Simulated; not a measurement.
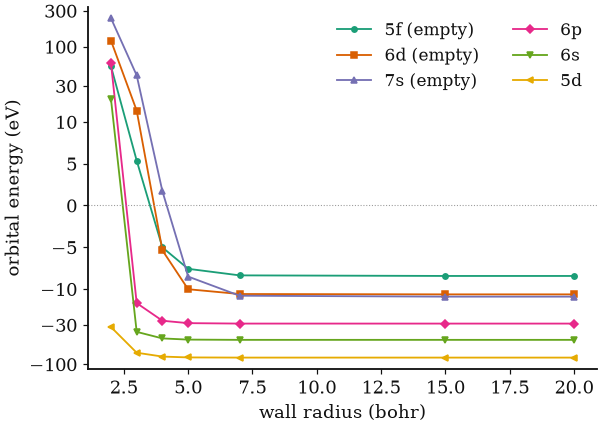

System: the radium ion Ra²⁺, configuration [Rn]. It is put inside a hard spherical wall of varying radius. Method: scalar-relativistic Kohn-Sham, LDA (Slater exchange, Perdew-Wang correlation), spin-unpolarised, spherical densities, finite nucleus; computed with the in-house radial solver. The plot shows the outer orbital energies, on a scale that is linear within ±10 eV and logarithmic beyond.

### Describe the level shifts under confinement.

The levels rise as the wall closes in: 6p goes from −28.9 eV at 20 bohr to 60.5 eV at 2 bohr and passes zero between 3 and 2 bohr. On compression 5f drops below 6d between 4 and 3 bohr, 5f drops below 7s between 5 and 4 bohr, 5f drops below 6p between 3 and 2 bohr and 6d drops below 7s between 7 and 5 bohr; in each crossing pair the level of higher l rises less. The fastest to rise is 7s (by 251.5 eV), the slowest 5d (by 49.7 eV): the wall presses hardest on the most extended orbitals.

Timing: 7 timed runs behind this needed 0.15 to 0.17 s of wall time each (median 0.17 s), on one thread (processor not recorded).
